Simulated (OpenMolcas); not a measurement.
# A workflow on CH4F2NSi (SMILES [CH2][Si](N)(F)F)

Aim: a single-point energy (doublet CH4F2NSi, ROHF/ANO-R0), then the vertical excitations (doublet CH4F2NSi, CASSCF(7,7)/ANO-R1), then a calculation of the kind “spin-orbit” (doublet CH4F2NSi, CASPT2[IPEA 0](7,7)/ANO-R1), then the vertical excitations (doublet CH4F2NSi, CASSCF(7,7)/ANO-R1), then a single-point energy (singlet CH4F2NSi+, MC-PDFT[ftLSDA](6,7)/ANO-R1), then the vertical excitations (doublet CH4F2NSi, RASSCF(7,11)/ANO-R1), then a calculation of the kind “magnetism” (doublet CH4F2NSi, PC-NEVPT2(7,7)/ANO-R1) of CH4F2NSi. 

The results are computed with OpenMolcas 26.06.

1 further run of the same task is left out (it didn't finish).

## (1) Starting point

CH4F2NSi: 9 atoms, total charge 0, spin state doublet. SMILES: `[CH2][Si](N)(F)F`. The shape is that of a PBE0-D4/def2-TZVP optimisation. This is one conformer, not always the lowest.

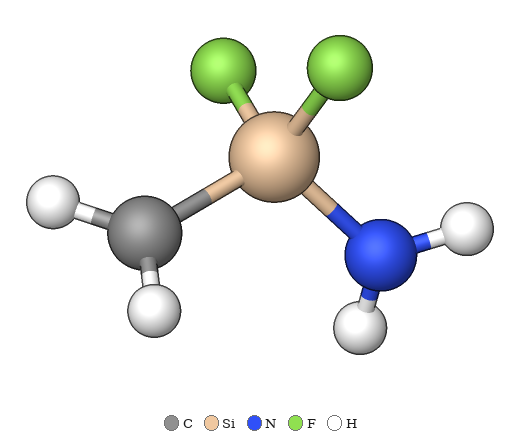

The structure, seen from a chosen angle (carbon grey, silicon light orange, nitrogen blue, fluorine green, hydrogen white).

## (2) The energy at ROHF/ANO-R0 (sfX2C) (run 1)

step1.input

```
* CH4F2NSi Hartree-Fock

&GATEWAY
  Coord
  9
  angstrom
  C       -0.763100       1.160900      -0.667300
  Si       0.513100      -0.062600      -0.222300
  N        0.040900      -1.027100       1.079700
  F        0.867500      -0.865400      -1.552600
  F        1.891100       0.605000       0.209000
  H       -1.341000       1.694200       0.079700
  H       -0.975600       1.430100      -1.696400
  H       -0.863600      -1.465700       1.112900
  H        0.719500      -1.515700       1.640200
  Basis=ANO-R0
  Group=NoSym

&SEWARD

&SCF
  UHF
  Spin=2
  PrOrbitals=1 1

&RASSCF
  FileOrb=$Project.UnaOrb
  Spin=2
  Nactel=1 0 0
  Inactive=24
  Ras2=1
  OutOrbitals=Canonical
  OrbListing=Nothing
```

Launch:

```console
$ export MOLCAS_MEM=1860
$ pymolcas step1.input > step1.log
```

Log (excerpt; [...] marks lines left out):

```text
--- Start Module: gateway ---
[...]
--- Stop Module: gateway /rc=_RC_ALL_IS_WELL_ ---
[...]
      Basis functions           33
[...]
--- Start Module: scf ---
[...]
       Convergence after  13 Iterations
[...]
::    Total SCF energy                               -582.6085339866
[...]
      Total spin, S                                     0.5066098519
[...]
--- Stop Module: scf /rc=_RC_ALL_IS_WELL_ ---
[...]
--- Start Module: rasscf ---
[...]
      Number of active orbitals                  1
[...]
      Spin quantum number                      0.5
[...]
      Active orbitals                            1
[...]
      Number of CSFs                             1
[...]
      Number of root(s) required                 1
[...]
      Convergence after  6 iterations
[...]
      printout of CI-coefficients larger than  0.05 for root  1
      energy=    -582.605690
      conf/sym  1     Coeff  Weight
             1  u   1.00000 1.00000
      Natural orbitals and occupation numbers for root  1
      sym 1:   1.000000
      ************************************************************************************************************************
      *                                                    Final results                                                     *
[...]
::    RASSCF root number  1 Total energy:   -582.60568969
[...]
      Total electronic charge=   49.000000
      Total            charge=   -0.000000
[...]
      Dipole Moment (debye):
      Origin of the operator (angstrom)=    0.5802   -0.0730   -0.2447
                   X= -1.0500E+00               Y= -8.3553E-01               Z=  6.9395E-01           Total=  1.5107E+00
      Quadrupole Moment (debye*angstrom):
[...]
--- Stop Module: rasscf /rc=_RC_ALL_IS_WELL_ ---
[...]
```

Wall time 7.5 s (1 thread of Intel Xeon Platinum 8259CL at 2.50GHz (Skylake/Cascade Lake), shared host); peak memory 0.38 GiB.

## (3) The vertical excitations at CASSCF(7,7)/ANO-R1 (sfX2C, RICD fitting, 3 states averaged) (run 2)

step2.input

```
&gateway
 coord
 9
 angstrom
 C       -0.763100       1.160900      -0.667300
 Si       0.513100      -0.062600      -0.222300
 N        0.040900      -1.027100       1.079700
 F        0.867500      -0.865400      -1.552600
 F        1.891100       0.605000       0.209000
 H       -1.341000       1.694200       0.079700
 H       -0.975600       1.430100      -1.696400
 H       -0.863600      -1.465700       1.112900
 H        0.719500      -1.515700       1.640200
 basis=ANO-R0
 group=NoSym

&seward

&rasscf
 fileorb=$CurrDir/step1.RasOrb
 alter=3
 1 13 22
 1 18 23
 1 19 24
 spin=2
 nactel=7 0 0
 inactive=21
 ras2=7
 ciroot=3 3 1
 orblisting=Nothing
>>> COPY $Project.RunFile RUNFIL1
>>> COPY $Project.RasOrb INPORB

&gateway
 coord
 9
 angstrom
 C       -0.763100       1.160900      -0.667300
 Si       0.513100      -0.062600      -0.222300
 N        0.040900      -1.027100       1.079700
 F        0.867500      -0.865400      -1.552600
 F        1.891100       0.605000       0.209000
 H       -1.341000       1.694200       0.079700
 H       -0.975600       1.430100      -1.696400
 H       -0.863600      -1.465700       1.112900
 H        0.719500      -1.515700       1.640200
 basis=ANO-R1
 group=NoSym
 ricd

&seward
>>> COPY $Project.RunFile RUNFIL2

&expbas

&rasscf
 fileorb=$Project.ExpOrb
 spin=2
 nactel=7 0 0
 inactive=21
 ras2=7
 ciroot=3 3 1
 orblisting=Nothing
 orbappear=Compact
```

Launch:

```console
$ export MOLCAS_MEM=1860
$ pymolcas step2.input > step2.log
```

Log (excerpt; [...] marks lines left out):

```text
[...]
      Basis functions           33
[...]
      Number of active orbitals                  7
[...]
      Spin quantum number                      0.5
[...]
      Active orbitals                            7
[...]
      Number of CSFs                           784
[...]
      Number of root(s) required                 3
[...]
      Convergence after 44 iterations
[...]
      Natural orbitals and occupation numbers for root  1
      sym 1:   1.976161   1.975654   1.979358   1.000001   0.023744   0.021422   0.023660
      Natural orbitals and occupation numbers for root  2
      sym 1:   0.999753   1.976822   1.983075   1.988822   0.021036   0.009757   0.020735
      Natural orbitals and occupation numbers for root  3
      sym 1:   1.975133   1.007825   1.982113   1.972725   0.022396   0.018841   0.020966
[...]
::    RASSCF root number  1 Total energy:   -582.65579018
::    RASSCF root number  2 Total energy:   -582.44762376
::    RASSCF root number  3 Total energy:   -582.37764853
[...]
      Basis functions           94
[...]
      Convergence after 34 iterations
[...]
::    RASSCF root number  1 Total energy:   -583.56990323
::    RASSCF root number  2 Total energy:   -583.38123703
::    RASSCF root number  3 Total energy:   -583.32169894
[...]
```

Run time: 32 s. Hardware: 1 thread of Intel Xeon Platinum 8259CL at 2.50GHz (Skylake/Cascade Lake), shared host; peak memory 0.38 GiB.

The roots found:

| excited state | energy (eV) |
| --- | --- |
| 1 | 5.134 |
| 2 | 6.754 |

(Continued in part 2 of 4.)
